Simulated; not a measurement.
# CO2 (CO2-I): the structure under pressure

The task, for CO2 (CO2-I): follow the structure under pressure.

Method: DFT PBEsol, scalar-relativistic, plane waves, PAW.

## Step 1: Starting point

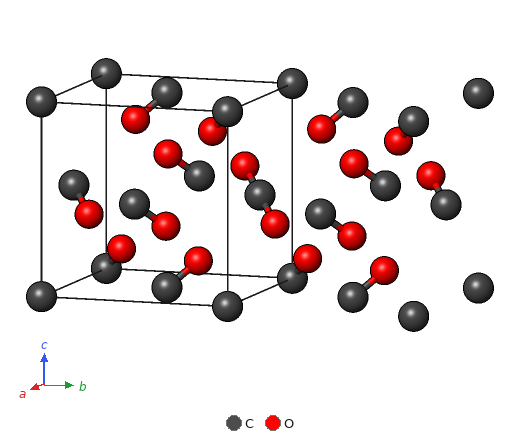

Start, viewed slightly off an axis; carbon dark grey, oxygen red. 1×2×1 cells are drawn. Atoms on the faces are drawn again on the opposite ones.

As a file:

```
C O
1.0
     5.30000    0.00000    0.00000
     0.00000    5.30000    0.00000
     0.00000    0.00000    5.30000
C O
4 8
Cartesian
  0.0000 0.0000 0.0000
  2.6500 0.0000 2.6500
  2.6500 2.6500 0.0000
  0.0000 2.6500 2.6500
  0.6625 0.6625 0.6625
  4.6375 4.6375 4.6375
  1.9875 4.6375 3.3125
  3.3125 0.6625 1.9875
  3.3125 1.9875 4.6375
  1.9875 3.3125 0.6625
  4.6375 3.3125 1.9875
  0.6625 1.9875 3.3125
```

## Step 2: Cell and atoms relaxed at 5 GPa

input.yaml reads:

```yaml
crystal:
  lattice:
    - [5.3, 0.0, 0.0]
    - [0.0, 5.3, 0.0]
    - [0.0, 0.0, 5.3]
  atoms:
    - { symbol: C, position: [0.0, 0.0, 0.0] }
    - { symbol: C, position: [0.5, 0.0, 0.5] }
    - { symbol: C, position: [0.5, 0.5, 0.0] }
    - { symbol: C, position: [0.0, 0.5, 0.5] }
    - { symbol: O, position: [0.125, 0.125, 0.125] }
    - { symbol: O, position: [0.875, 0.875, 0.875] }
    - { symbol: O, position: [0.375, 0.875, 0.625] }
    - { symbol: O, position: [0.625, 0.125, 0.375] }
    - { symbol: O, position: [0.625, 0.375, 0.875] }
    - { symbol: O, position: [0.375, 0.625, 0.125] }
    - { symbol: O, position: [0.875, 0.625, 0.375] }
    - { symbol: O, position: [0.125, 0.375, 0.625] }
scf:
  occupations: { method: fixed }
output:
  forces: true
  stress: true
  eigenvalues: true
  write_density: true
  write_potential: true
  elf: true
  volumetric_format: npy
hamiltonian:
  xc: pbesol
basis:
  ecutwfc: 600
kpoints:
  mp_grid: { grid: [4, 4, 4] }
relax:
  f_tol: 0.003
  max_steps: 60
  cell: { stress_tol: 0.03, p_target: 5 }
```

Run with:

```bash
dft run input.yaml --threads 3 --pin off --max-ram 8192MiB --backend cpu --events-out ev --progress --plain --runs-dir out
```

Standard output:

```text
Warning: RAYON_NUM_THREADS=3 ignored (pool sized by the plan → 3); use --threads N
Engine: dft, x86_64-unknown-linux-gnu
Pseudopotentials: kind: paw
Pseudopotential: C, paw, valence charge 4, recommended cutoff 420 eV (normal), C.paw
Pseudopotential: O, paw, valence charge 6, recommended cutoff 420 eV (normal), O.paw
Functional definition: PBEsol
  exchange = pbesol_x
  correlation = pbesol_c
Crystal: 12 atoms, lattice volume = 148.877 Å³
Basis set: ecut = 600 eV, 4945 PW (Γ), exchange–correlation on 90×90×90 points (8 copies of the dense FFT grid, shifted against one another)
Bands: 44, of which v1, the nominal top of the filled ones, is band 32 counted from 1 (31 counted from 0)
Symmetry: 24 space group operations
Space group: Pa-3 (ITA 205), of the structure as read, at distance tolerance 5.3e-5 Å
k-points: 11 of 64
Non-local potential: C, projectors of the file, l = 0: 2, l = 1: 2, l = 2: 1
Non-local potential: O, projectors of the file, l = 0: 2, l = 1: 2, l = 2: 1
PAW form: soft (Blöchl's): semilocal exchange-correlation on the pseudo side does not see the compensation charge
PAW frozen core: C, regenerated for the run's functional, and the local potential with it (the file was generated under x = pbe(κ = 0.804, μ = 0.2195149727645171), c = pbe(β = 0.06672455060314922))
PAW frozen core: O, regenerated for the run's functional, and the local potential with it (the file was generated under x = pbe(κ = 0.804, μ = 0.2195149727645171), c = pbe(β = 0.06672455060314922))
PAW one-centre angular grid: C, 110 points (default); XC on 64 Gauss nodes
PAW one-centre angular grid: O, 110 points (default); XC on 64 Gauss nodes
Initial density: superposition of atomic densities (neutral atoms: chi_scale 0, normalization atom), corrected by the library's trained network
Initial wavefunctions: pseudopotential atomic-orbital guess
Functional: x = pbesol(κ = 0.804, μ = 0.12345679012345678), c = pbesol(β = 0.046)
SCF iter   1: F=—  HF=-5468.772043 eV  |F-HF|=—  |Δ(HF+E_count)|=         —  Δρ=1.35e-2  dr2=2.06e-1  ethr=1.77e-3  ⟨swp⟩=5.0  Hψ=1914  notcnv=0  defer=97
preconditioner: auto → Resta (q_TF=auto, 2.370 Å⁻¹)  ε∞=3.2  [insulator: Δε(μ)=6.990 eV  Ē_g=16.503 eV  n_scr=26 (ndim 8)  ℏωp=24.3 eV  f_vac=0.094  ε∞_Penn≈3.2]
SCF iter   2: F=—  HF=-5468.725425 eV  |F-HF|=—  |Δ(HF+E_count)|=   4.66e-2  Δρ=3.13e-3  dr2=7.77e-3  ethr=3.22e-4  ⟨swp⟩=2.0  Hψ=911  notcnv=0  defer=101
SCF iter   3: F=—  HF=-5468.725958 eV  |F-HF|=—  |Δ(HF+E_count)|=   5.33e-4  Δρ=1.25e-3  dr2=1.28e-3  ethr=1.21e-5  ⟨swp⟩=2.0  Hψ=798  notcnv=0  defer=102
SCF iter   4: F=—  HF=-5468.727330 eV  |F-HF|=—  |Δ(HF+E_count)|=   1.37e-3  Δρ=1.82e-4  dr2=5.08e-5  ethr=1.99e-6  ⟨swp⟩=2.8  Hψ=788  notcnv=0  defer=102
SCF iter   5: F=—  HF=-5468.727306 eV  |F-HF|=—  |Δ(HF+E_count)|=   2.39e-5  Δρ=4.35e-5  dr2=2.83e-6  ethr=7.94e-8  ⟨swp⟩=2.0  Hψ=674  notcnv=0  defer=57
SCF iter   6: F=—  HF=-5468.727319 eV  |F-HF|=—  |Δ(HF+E_count)|=   1.26e-5  Δρ=9.97e-6  dr2=1.23e-7  ethr=4.42e-9  ⟨swp⟩=2.0  Hψ=777  notcnv=0  defer=59
SCF iter   7: F=-5468.727319 eV  HF=-5468.727319 eV  |F-HF|=3.73e-9  |Δ(HF+E_count)|=   3.49e-7  Δρ=1.52e-6  dr2=2.07e-9  ethr=1.56e-10  ⟨swp⟩=16.2  Hψ=3949  notcnv=0
SCF 1 converged in 7 iterations: F = -5468.727319 eV  dr2 = 2.07e-9
relax step   1: F+E_penalty+E_count = -5468.72731920 eV  Δ(F+E_penalty+E_count) = +0.000e0 eV  max|allowed force component| = 1.128e0 eV/Å  Δτ_max = 0.0000 Å  P = +8.875 GPa  Ω = 148.877 Å³  (7 SCF iters, dr2 threshold 1.00e-7 eV, accepted)
Crystal: 12 atoms, lattice volume = 128.139 Å³
Basis set: ecut = 600 eV, 4337 PW (Γ), exchange–correlation on 90×90×90 points (8 copies of the dense FFT grid, shifted against one another)
Initial density: handed on by an earlier stage of this run
Initial wavefunctions: those handed on with the density
iter 1 solved again at ethr=2.35e-4 eV; its pass at ethr=3.10e-3 eV (dr2=1.50e-1 eV) is discarded
SCF iter   1: F=—  HF=-5468.290877 eV  |F-HF|=—  |Δ(HF+E_count)|=         —  Δρ=1.57e-2  dr2=1.47e-1  ethr=2.35e-4  ⟨swp⟩=1.0  Hψ=2199  notcnv=0  defer=81
preconditioner: auto → Resta (q_TF=auto, 2.430 Å⁻¹)  ε∞=3.5  [insulator: Δε(μ)=7.268 eV  Ē_g=16.626 eV  n_scr=26 (ndim 8)  ℏωp=26.2 eV  f_vac=0.035  ε∞_Penn≈3.5]
SCF iter   2: F=—  HF=-5468.262812 eV  |F-HF|=—  |Δ(HF+E_count)|=   2.81e-2  Δρ=8.21e-3  dr2=2.35e-2  ethr=2.30e-4  ⟨swp⟩=2.0  Hψ=731  notcnv=0  defer=102
SCF iter   3: F=—  HF=-5468.261275 eV  |F-HF|=—  |Δ(HF+E_count)|=   1.54e-3  Δρ=2.74e-3  dr2=5.30e-3  ethr=3.68e-5  ⟨swp⟩=3.0  Hψ=816  notcnv=0  defer=102
SCF iter   4: F=—  HF=-5468.261344 eV  |F-HF|=—  |Δ(HF+E_count)|=   6.94e-5  Δρ=4.23e-4  dr2=1.07e-4  ethr=8.28e-6  ⟨swp⟩=2.0  Hψ=731  notcnv=0  defer=102
SCF iter   5: F=—  HF=-5468.261470 eV  |F-HF|=—  |Δ(HF+E_count)|=   1.26e-4  Δρ=6.77e-5  dr2=3.22e-6  ethr=1.67e-7  ⟨swp⟩=2.0  Hψ=795  notcnv=0  defer=56
SCF iter   6: F=-5468.261476 eV  HF=-5468.261475 eV  |F-HF|=8.95e-7  |Δ(HF+E_count)|=   4.88e-6  Δρ=1.65e-5  dr2=3.37e-7  ethr=1.87e-9  ⟨swp⟩=16.8  Hψ=4195  notcnv=0
SCF 2 converged in 6 iterations: F = -5468.261476 eV  dr2 = 3.37e-7
relax step   2: F+E_penalty+E_count = -5468.26147558 eV  Δ(F+E_penalty+E_count) = +4.658e-1 eV  max|allowed force component| = 1.904e-1 eV/Å  Δτ_max = 0.0714 Å  P = +8.607 GPa  Ω = 128.139 Å³  energy of the carried Pulay correction = +5.592e-3 eV  (6 SCF iters, dr2 threshold 1.20e-6 eV, accepted)
Crystal: 12 atoms, lattice volume = 136.249 Å³
Basis set: ecut = 600 eV, 4553 PW (Γ), exchange–correlation on 90×90×90 points (8 copies of the dense FFT grid, shifted against one another)
iter 1 solved again at ethr=6.78e-5 eV; its pass at ethr=3.10e-3 eV (dr2=4.34e-2 eV) is discarded
SCF iter   1: F=—  HF=-5468.582398 eV  |F-HF|=—  |Δ(HF+E_count)|=         —  Δρ=7.03e-3  dr2=4.26e-2  ethr=6.78e-5  ⟨swp⟩=1.0  Hψ=2166  notcnv=0  defer=69
preconditioner: auto → Resta (q_TF=auto, 2.405 Å⁻¹)  ε∞=3.4  [insulator: Δε(μ)=7.066 eV  Ē_g=16.397 eV  n_scr=26 (ndim 8)  ℏωp=25.4 eV  f_vac=0.066  ε∞_Penn≈3.4]
SCF iter   2: F=—  HF=-5468.571651 eV  |F-HF|=—  |Δ(HF+E_count)|=   1.07e-2  Δρ=3.56e-3  dr2=7.49e-3  ethr=6.66e-5  ⟨swp⟩=2.1  Hψ=735  notcnv=0  defer=102
SCF iter   3: F=—  HF=-5468.570546 eV  |F-HF|=—  |Δ(HF+E_count)|=   1.10e-3  Δρ=1.21e-3  dr2=1.61e-3  ethr=1.17e-5  ⟨swp⟩=2.1  Hψ=812  notcnv=0  defer=102
SCF iter   4: F=—  HF=-5468.570499 eV  |F-HF|=—  |Δ(HF+E_count)|=   4.69e-5  Δρ=2.73e-4  dr2=5.46e-5  ethr=2.51e-6  ⟨swp⟩=2.0  Hψ=814  notcnv=0  defer=102
SCF iter   5: F=—  HF=-5468.570507 eV  |F-HF|=—  |Δ(HF+E_count)|=   7.43e-6  Δρ=4.59e-5  dr2=1.97e-6  ethr=8.53e-8  ⟨swp⟩=2.0  Hψ=695  notcnv=0  defer=48
SCF iter   6: F=-5468.570512 eV  HF=-5468.570512 eV  |F-HF|=1.56e-7  |Δ(HF+E_count)|=   5.03e-6  Δρ=9.57e-6  dr2=8.26e-8  ethr=1.87e-9  ⟨swp⟩=15.4  Hψ=4042  notcnv=0
SCF 3 converged in 6 iterations: F = -5468.570512 eV  dr2 = 8.26e-8
relax step   3: F+E_penalty+E_count = -5468.57051186 eV  Δ(F+E_penalty+E_count) = -3.090e-1 eV  max|allowed force component| = 1.427e-1 eV/Å  Δτ_max = 0.0227 Å  P = +5.845 GPa  Ω = 136.249 Å³  energy of the carried Pulay correction = +3.308e-3 eV  (6 SCF iters, dr2 threshold 1.20e-6 eV, accepted)
[... 8 lines left out ...]
relax step   4: F+E_penalty+E_count = -5468.57066589 eV  Δ(F+E_penalty+E_count) = -1.540e-4 eV  max|allowed force component| = 5.115e-2 eV/Å  Δτ_max = 0.0017 Å  P = +5.308 GPa  Ω = 136.190 Å³  energy of the carried Pulay correction = +3.324e-3 eV  (4 SCF iters, dr2 threshold 1.20e-6 eV, accepted)
[... 8 lines left out ...]
relax step   5: F+E_penalty+E_count = -5468.57072982 eV  Δ(F+E_penalty+E_count) = -6.393e-5 eV  max|allowed force component| = 4.068e-4 eV/Å  Δτ_max = 0.0009 Å  P = +5.003 GPa  Ω = 136.182 Å³  energy of the carried Pulay correction = +3.326e-3 eV  (4 SCF iters, dr2 threshold 2.37e-7 eV, accepted)
Initial wavefunctions: pseudopotential atomic-orbital guess (no wavefunctions were taken with the density)
iter 1 solved again at ethr=1.02e-7 eV; its pass at ethr=3.10e-3 eV (dr2=6.53e-5 eV) is discarded
SCF iter   1: F=—  HF=-5468.568081 eV  |F-HF|=—  |Δ(HF+E_count)|=         —  Δρ=1.29e-4  dr2=1.76e-6  ethr=1.02e-7  ⟨swp⟩=4.0  Hψ=3071  notcnv=0  defer=105
preconditioner: auto → Resta (q_TF=auto, 2.406 Å⁻¹)  ε∞=3.4  [insulator: Δε(μ)=7.063 eV  Ē_g=16.382 eV  n_scr=26 (ndim 8)  ℏωp=25.5 eV  f_vac=0.058  ε∞_Penn≈3.4]
SCF iter   2: F=—  HF=-5468.568003 eV  |F-HF|=—  |Δ(HF+E_count)|=   7.77e-5  Δρ=6.65e-5  dr2=4.78e-7  ethr=2.75e-9  ⟨swp⟩=2.7  Hψ=805  notcnv=0  defer=86
SCF iter   3: F=—  HF=-5468.568005 eV  |F-HF|=—  |Δ(HF+E_count)|=   2.03e-6  Δρ=5.40e-6  dr2=2.73e-8  ethr=7.47e-10  ⟨swp⟩=2.7  Hψ=891  notcnv=0  defer=86
SCF iter   4: F=—  HF=-5468.568005 eV  |F-HF|=—  |Δ(HF+E_count)|=   3.08e-9  Δρ=9.80e-7  dr2=1.12e-9  ethr=4.27e-11  ⟨swp⟩=2.0  Hψ=755  notcnv=0  defer=87
SCF iter   5: F=—  HF=-5468.568005 eV  |F-HF|=—  |Δ(HF+E_count)|=   2.01e-9  Δρ=2.97e-7  dr2=1.01e-10  ethr=1.75e-12  ⟨swp⟩=2.0  Hψ=706  notcnv=0  defer=87
SCF iter   6: F=-5468.568005 eV  HF=-5468.568005 eV  |F-HF|=1.46e-11  |Δ(HF+E_count)|=  2.53e-10  Δρ=5.36e-8  dr2=4.36e-12  ethr=1.00e-12  ⟨swp⟩=12.6  Hψ=2992  notcnv=0
SCF 6 converged in 6 iterations: F = -5468.568005 eV  dr2 = 4.36e-12
relax step   6: F+E_penalty+E_count = -5468.56800523 eV  Δ(F+E_penalty+E_count) = +2.725e-3 eV  max|allowed force component| = 1.441e-3 eV/Å  Δτ_max = 0.0000 Å  P = +4.997 GPa  Ω = 136.182 Å³  stress off target by 3.32e-3 GPa  SCF on the basis re-selected at this cell (its energy is not comparable with the rows above)  (6 SCF iters)
basis re-selected at this cell: Δ(F+E_penalty+E_count) = +2.725e-3 eV, ΔP = -0.006 GPa vs the last step (what re-selecting the basis moved, of the pressure what is left beyond the Pulay correction that the steps carried, after the strain that the cell walked since its last selection, with what the two solves' SCF thresholds leave and, on support functions, any second-order correction that the steps lacked; it is no measure of the basis error at this ecutwfc). This SCF's stress stands 3.32e-3 GPa from its target on what of the cell is left free (relax.cell.stress_tol is 3.00e-2 GPa) and its largest allowed force component is 1.44e-3 eV/Å (relax.f_tol is 3.00e-3 eV/Å): within both
SCF converged after 6 iterations
Free energy (F): -5468.568005 eV
Harris-Foulkes:  -5468.568005 eV  (|F-HF|=1.46e-11)
Internal energy: -5468.568005 eV  (E = F + TS)
E sigma→0 (E₀):  -5468.568005 eV
Fermi energy:    0.071097 eV
--- Per-component energies (eV) ---
  E_band       = -472.078288
  E_kinetic    = 1742.489441
  E_local      = -4136.041902  (includes V_loc(G=0)·N_el)
  E_nonlocal   = 505.715872
  E_hartree    = 1347.488099
  E_xc         = -756.646684
  E_vxc        = -961.710925  (∫ρ·V_xc dr)
  E_paw        = -1603.949456  (= ΣΔE_a)
  E_vpaw       = -317.511837  (= ΣTr[D̂ρ^β])
  E_aug_tail   = 0.004800  (compensation charges beyond the density's cutoff)
  E_ewald      = -2567.994880
  E_core_change = 0.366705  (= ΣΔE_core)
  E_smearing   = -0.000000  (= −TS)
  E_closure    = 0.000000  (closes the sum)
  Σ components = -5468.568005   (vs F -5468.568005, Δ=0.00e0)
--- Forces (eV/Å), atoms counted from 1 ---
  atom   1  C      0.00000000     0.00000000     0.00000000
  atom   2  C     -0.00000000     0.00000000    -0.00000000
  atom   3  C      0.00000000     0.00000000    -0.00000000
  atom   4  C      0.00000000     0.00000000     0.00000000
  atom   5  O      0.00144076     0.00144076     0.00144076
  atom   6  O     -0.00144076    -0.00144076    -0.00144076
  atom   7  O     -0.00144076    -0.00144076     0.00144076
  atom   8  O      0.00144076     0.00144076    -0.00144076
  atom   9  O      0.00144076    -0.00144076    -0.00144076
  atom  10  O     -0.00144076     0.00144076     0.00144076
  atom  11  O     -0.00144076     0.00144076    -0.00144076
  atom  12  O      0.00144076    -0.00144076     0.00144076
  max |Σ_I F_I| component: 3.25e-18 eV/Å
--- Stress (GPa, compression-positive) ---
        4.996683      -0.000000       0.000000
       -0.000000       4.996683      -0.000000
        0.000000      -0.000000       4.996683
  P = ⅓ Tr σ = 4.9967 GPa (49.967 kbar)
--- Band table (eV; the first three rows and the last of 11) ---
  k-point 0: bands = ["-20.8936", "-20.3546", "-20.3546", "-20.3546", "-19.5598", "-19.5598", "-19.5598", "-19.4104", "-5.5544", "-5.5544", "-5.5544", "-5.4914", "-5.4914", "-5.4914", "-5.0918", "-4.2867", "-4.2867", "-3.9724", "-3.8781", "-3.8781", "-3.8781", "-3.0484", "-3.0484", "-3.0484", "-1.3303", "-1.3303", "-1.3303", "-0.2940", "-0.2940", "-0.2940", "0.0711", "0.0711", "7.1343", "7.7295", "7.7295", "7.7295", "8.2421", "8.2421", "9.0969", "9.0969", "9.0969", "11.6390", "11.6390", "11.6390"]
  k-point 1: bands = ["-20.8253", "-20.4487", "-20.3541", "-20.3541", "-19.5509", "-19.5465", "-19.5380", "-19.4323", "-5.7963", "-5.7940", "-5.6903", "-5.6136", "-5.0958", "-5.0376", "-4.9776", "-4.3376", "-4.2089", "-4.0171", "-3.9874", "-3.9541", "-3.7642", "-3.2897", "-3.2126", "-3.1549", "-1.1210", "-1.0940", "-1.0594", "-0.3435", "-0.3345", "-0.1986", "-0.1250", "0.0488", "7.5309", "7.6430", "7.8596", "7.9913", "8.0155", "8.2654", "8.8411", "8.9428", "8.9767", "10.6905", "11.9265", "11.9360"]
  k-point 2: bands = ["-20.6489", "-20.6489", "-20.3536", "-20.3536", "-19.5385", "-19.5385", "-19.4852", "-19.4852", "-5.8440", "-5.8440", "-5.7916", "-5.7916", "-4.7767", "-4.7767", "-4.6283", "-4.6283", "-4.2199", "-4.2199", "-3.9246", "-3.9246", "-3.5695", "-3.5695", "-3.3815", "-3.3815", "-0.7533", "-0.7533", "-0.6186", "-0.6186", "-0.4666", "-0.4666", "-0.0401", "-0.0401", "7.6600", "7.6600", "8.0391", "8.0391", "8.4408", "8.4408", "8.7487", "8.7487", "9.0677", "9.0677", "12.2664", "12.2664"]
  k-point 10: bands = ["-20.4893", "-20.4893", "-20.4893", "-20.4893", "-19.5287", "-19.5287", "-19.5287", "-19.5287", "-5.5706", "-5.5706", "-5.5706", "-5.5706", "-5.4312", "-5.4312", "-5.4312", "-5.4312", "-3.4579", "-3.4579", "-3.4579", "-3.4579", "-3.4506", "-3.4506", "-3.4506", "-3.4506", "-0.5593", "-0.5593", "-0.5593", "-0.5593", "-0.4980", "-0.4980", "-0.4980", "-0.4980", "7.6122", "7.6122", "7.6122", "7.6122", "9.0688", "9.0688", "9.0688", "9.0688", "10.3029", "10.3029", "10.3029", "10.3029"]
--- Relaxed structure (5 steps of the walk, 5 accepted, 1 SCFs on fresh bases) ---
  F+E_penalty+E_count = -5468.56800523 eV   max|allowed force component| = 1.441e-3 eV/Å   (the final SCF, on the basis selected at the relaxed cell)
  cell:  # Å, volume = 136.1821 Å³
    - [5.1448577149587615, 1.3866695599588098e-32, 2.0543252740130515e-33]
    - [9.758045051561995e-33, 5.1448577149587615, 0.0]
    - [2.0543252740130515e-33, 0.0, 5.1448577149587615]
  atoms:
    - { symbol: C, position: [-2.6764110232740426e-19, -6.5461263244407675e-19, -3.0344023066418216e-19] }
    - { symbol: C, position: [0.5, -6.546126324440731e-19, 0.5] }
    - { symbol: C, position: [0.5, 0.5, -3.0344023066417744e-19] }
    - { symbol: C, position: [-2.676411023273885e-19, 0.5, 0.5] }
    - { symbol: O, position: [0.13058012039721695, 0.13058012039721695, 0.13058012039721695] }
    - { symbol: O, position: [0.8694198796027831, 0.8694198796027831, 0.8694198796027831] }
    - { symbol: O, position: [0.3694198796027831, 0.8694198796027831, 0.630580120397217] }
    - { symbol: O, position: [0.630580120397217, 0.13058012039721695, 0.3694198796027831] }
    - { symbol: O, position: [0.630580120397217, 0.3694198796027831, 0.8694198796027831] }
    - { symbol: O, position: [0.3694198796027831, 0.630580120397217, 0.13058012039721695] }
    - { symbol: O, position: [0.8694198796027831, 0.630580120397217, 0.36941987960278316] }
    - { symbol: O, position: [0.13058012039721695, 0.3694198796027831, 0.630580120397217] }
```

Wall time 9 s (3 threads of Intel Xeon 6975P-C (Granite Rapids), shared host); peak memory 0.61 GiB.

Relaxation path:

```
step  energy from step 1 (eV/cell)  largest force component (eV/Å)  pressure (GPa)  volume (Å³)
   1                        0.0000                          1.1278            8.88       148.88
   2                        0.4658                          0.1904            8.61       128.14
   3                        0.1568                          0.1427            5.85       136.25
   4                        0.1567                          0.0512            5.31       136.19
   5                        0.1566                          0.0004            5.00       136.18
   6                        0.1593                          0.0014            5.00       136.18
```

Step 1 is the start. Step 6 repeats the geometry before it on a plane-wave basis chosen anew for that cell, so its energy need not be comparable with the rows above.

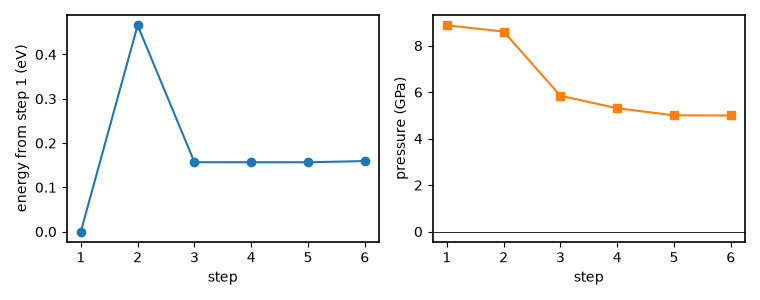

Energy and pressure along the relaxation.

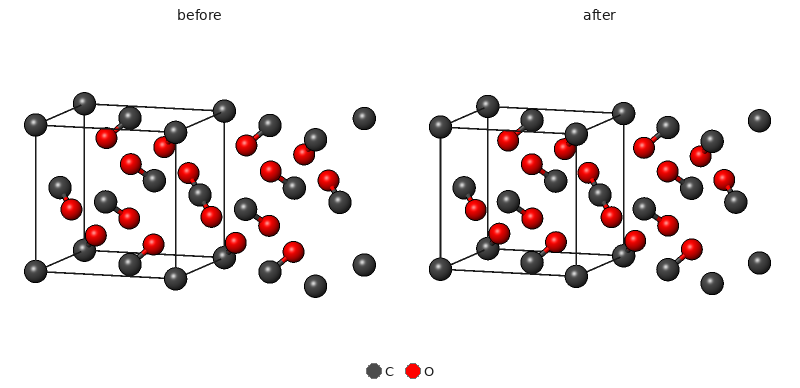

Before and after, at one scale.

«Before» is this run's own start.

|  | before | after | change |
| --- | --- | --- | --- |
| a (Å) | 5.300 | 5.145 | -2.9 % |
| b (Å) | 5.300 | 5.145 | -2.9 % |
| c (Å) | 5.300 | 5.145 | -2.9 % |
| volume (Å³/atom) | 12.41 | 11.35 | -8.5 % |
| shortest distance (Å) | 1.147 | 1.164 | +1.4 % |
| space group (0.01 Å) | Pa-3 | Pa-3 | same |

Forces and stress were held to the start's 24 operations: a distortion of lower symmetry was not tested.

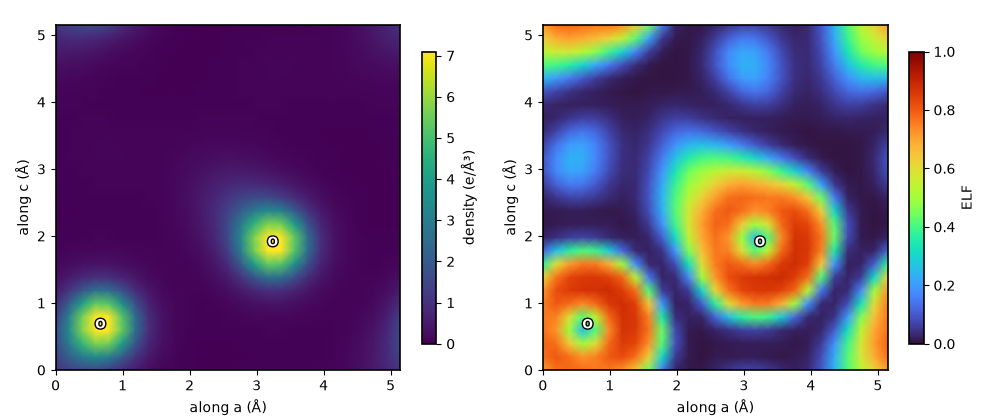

Density (left) and ELF (right) in a lattice plane of the grid's cell (edges 5.14 and 5.14 Å, at 0.131 of the third edge), which holds O. Only atoms in the plane are labelled. Both are smooth fields of the valence electrons: close to the nuclei they are not physical.

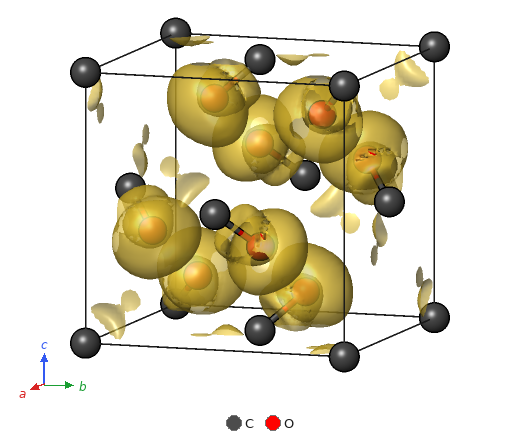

Surface of ELF = 0.76, drawn in one cell.

Outside the cores ELF peaks at 0.89 beside O, off the lines to its neighbours, 0.6 Å from O; 0.82 on the C–O line, 0.6 Å from C.

(Continued in part 2 of 4.)
